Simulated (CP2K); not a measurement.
# C2H6OSSi (SMILES C[Si]1(S)CO1): MNDO

What is the vertical ionisation energy of C2H6OSSi at MNDO? 

The results are computed with CP2K 2026.2.

### Step 1. The system as given

The species is C2H6OSSi (11 atoms), meant as a singlet with charge 0. As SMILES, `C[Si]1(S)CO1`. The shape is that of a GFN2-xTB optimisation. This is one conformer, not always the lowest.

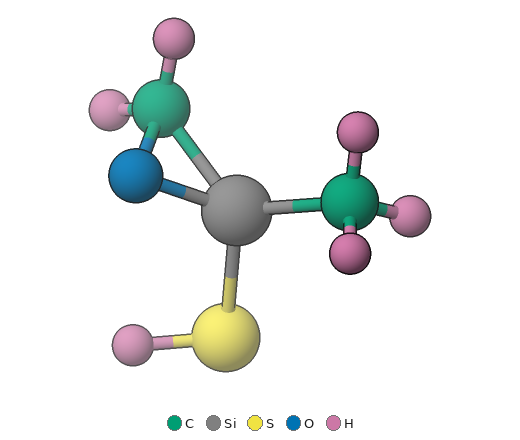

Viewed from a chosen angle; carbon teal, silicon grey, sulfur yellow, oxygen blue, hydrogen pink.

### Step 2. The energy at MNDO

File calc.inp:

```
&GLOBAL
  PROJECT_NAME calc
  RUN_TYPE ENERGY
  PRINT_LEVEL MEDIUM
&END

&FORCE_EVAL
  METHOD QUICKSTEP
  &DFT
    # Quickstep
    &QS
      METHOD MNDO
      EPS_DEFAULT 1.0E-10
      &SE
        &COULOMB
          CUTOFF [angstrom] 50
          RC_RANGE [angstrom] 0
        &END
        &EXCHANGE
          CUTOFF [angstrom] 50
          RC_RANGE [angstrom] 0
        &END
      &END
    &END
    &POISSON
      PERIODIC NONE
      POISSON_SOLVER ANALYTIC
    &END
    # SCF settings
    &SCF
      SCF_GUESS ATOMIC
      EPS_SCF 1.0E-07
      MAX_SCF 100
      ADDED_MOS 8
      &DIAGONALIZATION
        ALGORITHM STANDARD
      &END
      &MIXING
        METHOD DIRECT_P_MIXING
        ALPHA 0.4
      &END
    &END
    # extra output
    &PRINT
      &MOMENTS
        PERIODIC F
        REFERENCE COM
        MAX_MOMENT 1
      &END
      &MO ON
        ENERGIES T
        OCCUPATION_NUMBERS T
        NDIGITS 6
        &EACH
          QS_SCF 0
        &END
        ADD_LAST NUMERIC
      &END
      &HIRSHFELD OFF
      &END
    &END
  &END
  &SUBSYS
    # box in angstrom
    &CELL
      ABC 16.4 15 16
      PERIODIC NONE
    &END
    &COORD
      C     -1.366540    -0.703330    -0.890720
      Si     0.195890     0.064180    -0.176050
      S      1.782860     0.254380    -1.607640
      C      0.587780     0.137510     1.625600
      O      0.105490     1.322530     0.882790
      H     -1.132470    -1.617440    -1.425280
      H     -2.079970    -0.933510    -0.106580
      H     -1.840720    -0.020320    -1.589680
      H      2.280450     1.368220    -1.094160
      H      1.589630     0.291170     2.000610
      H     -0.122400    -0.163390     2.381110
    &END
    &TOPOLOGY
      &CENTER_COORDINATES
      &END
    &END
  &END
&END
```

Command:

```console
OMP_NUM_THREADS=1 cp2k.psmp -i calc.inp -o calc.out
```

Standard output:

```text
CP2K| version string:                                       CP2K version 2026.2
[...]
 GLOBAL| Method name                                                        CP2K
[...]
 GLOBAL| Run type                                                         ENERGY
[...]
                             - Atoms:                                         11
[...]
                             - Spherical basis functions:                     26
[...]
 Number of electrons:                                                         30
[...]
     1 P_Mix/Diag. 0.40E+00    0.0     0.75224600       -28.9078504475 -2.89E+01
[...]
    19 DIIS/Diag.  0.50E-07    0.0     0.00000009       -35.9969697136 -3.27E-13
  *** SCF run converged in    19 steps ***
  Core-core repulsion energy [eV]:                           2063.63729310259487
  Core Hamiltonian energy [eV]:                             -1572.16873847115994
  Two-electron integral energy [eV]:                        -2941.99183036311570
  Electronic energy [eV]:                                   -3043.16465365271779
  Total energy [eV]:                                         -979.52736055012269
  Atomic reference energy [eV]:                               977.69864031234954
  Heat of formation [kcal/mol]:                               -42.17129385555297
[...]
 SE_DIPOLE| Moment [Debye]          0.86791556       1.42107748      -0.55863090
 SE_DIPOLE| Derivative [a.u.]       0.00000000       0.00000000       0.00000000
 ENERGY| Total FORCE_EVAL ( QS ) energy [hartree]            -35.996969713619173
[...]
```

It took 1 s on 1 thread of AMD EPYC 7R43 (Zen 3), shared host; peak memory 0.18 GiB.

### Step 3. The doublet cation, same level

File gas.inp:

```
&GLOBAL
  PROJECT gas
  RUN_TYPE ENERGY
  PRINT_LEVEL MEDIUM
&END

&FORCE_EVAL
  METHOD QUICKSTEP
  &DFT
    CHARGE 1
    MULTIPLICITY 2
    SPIN_POLARIZED T
    ! Quickstep
    &QS
      METHOD MNDO
      EPS_DEFAULT 1.0E-10
      &SE
        &COULOMB
          CUTOFF [angstrom] 50
          RC_RANGE [angstrom] 0
        &END
        &EXCHANGE
          CUTOFF [angstrom] 50
          RC_RANGE [angstrom] 0
        &END
      &END
    &END
    ! cluster boundary conditions
    &POISSON
      PERIODIC NONE
      POISSON_SOLVER ANALYTIC
    &END
    &SCF
      SCF_GUESS ATOMIC
      EPS_SCF 1.0E-07
      MAX_SCF 150
      &DIAGONALIZATION
        ALGORITHM STANDARD
      &END
      &MIXING
        METHOD DIRECT_P_MIXING
        ALPHA 0.4
      &END
    &END
    ! extra output
    &PRINT
      &MOMENTS
        PERIODIC F
        REFERENCE COM
        MAX_MOMENT 1
      &END
      &MO ON
        ENERGIES T
        OCCUPATION_NUMBERS T
        NDIGITS 6
        &EACH
          QS_SCF 0
        &END
        ADD_LAST NUMERIC
      &END
      &HIRSHFELD OFF
      &END
    &END
  &END
  ! structure
  &SUBSYS
    ! vacuum box
    &CELL
      ABC [angstrom] 16.4 15 16
      PERIODIC NONE
    &END
    &COORD
      C     -1.366540    -0.703330    -0.890720
      Si     0.195890     0.064180    -0.176050
      S      1.782860     0.254380    -1.607640
      C      0.587780     0.137510     1.625600
      O      0.105490     1.322530     0.882790
      H     -1.132470    -1.617440    -1.425280
      H     -2.079970    -0.933510    -0.106580
      H     -1.840720    -0.020320    -1.589680
      H      2.280450     1.368220    -1.094160
      H      1.589630     0.291170     2.000610
      H     -0.122400    -0.163390     2.381110
    &END
    &TOPOLOGY
      &CENTER_COORDINATES
      &END
    &END
  &END
&END
```

Command:

```console
OMP_NUM_THREADS=1 cp2k.psmp gas.inp > gas.out
```

Standard output:

```text
CP2K| version string:                                       CP2K version 2026.2
[...]
 GLOBAL| Method name                                                        CP2K
[...]
 GLOBAL| Run type                                                         ENERGY
[...]
                             - Atoms:                                         11
[...]
                             - Spherical basis functions:                     26
[...]
 Number of electrons:                                                         15
[...]
     1 P_Mix/Diag. 0.40E+00    0.0     0.37259080       -28.4769950726 -2.85E+01
[...]
    56 DIIS/Diag.  0.97E-07    0.0     0.00000008       -35.6442435197  1.02E-12
  *** SCF run converged in    56 steps ***
  Core-core repulsion energy [eV]:                           2063.63729310259487
  Core Hamiltonian energy [eV]:                             -1533.33559893149936
  Two-electron integral energy [eV]:                        -3000.46177372231386
  Electronic energy [eV]:                                   -3033.56648579265629
  Total energy [eV]:                                         -969.92919269006131
  Atomic reference energy [eV]:                               977.69864031234954
  Heat of formation [kcal/mol]:                               179.16773271663729
[...]
 SE_DIPOLE| Moment [Debye]         -0.02929359       1.53042045      -2.25640449
 SE_DIPOLE| Derivative [a.u.]       0.00000000       0.00000000       0.00000000
 ENERGY| Total FORCE_EVAL ( QS ) energy [hartree]            -35.644243519660876
[...]
```

Run time: 1.1 s. Hardware: 1 thread of AMD EPYC 7R43 (Zen 3), shared host; peak memory 0.18 GiB.

### Step 4. Outcome

Level: MNDO.

| quantity | value |
| --- | --- |
| singlet C2H6OSSi: total energy | -35.99697 Eh |
| singlet C2H6OSSi: dipole moment | 1.76 D |
| singlet C2H6OSSi: HOMO energy | -9.90 eV |
| singlet C2H6OSSi: LUMO energy | 0.01 eV |
| singlet C2H6OSSi: HOMO–LUMO gap | 9.91 eV |
| singlet C2H6OSSi: heat of formation | -42.2 kcal/mol |
| doublet cation: total energy | -35.64424 Eh |
| doublet cation: HOMO energy (highest over α and β) | -15.09 eV |
| doublet cation: heat of formation | 179.2 kcal/mol |
| vertical ionisation energy (to the doublet cation) | 9.598 eV |

Removing an electron at fixed nuclei costs 9.60 eV (926 kJ/mol).
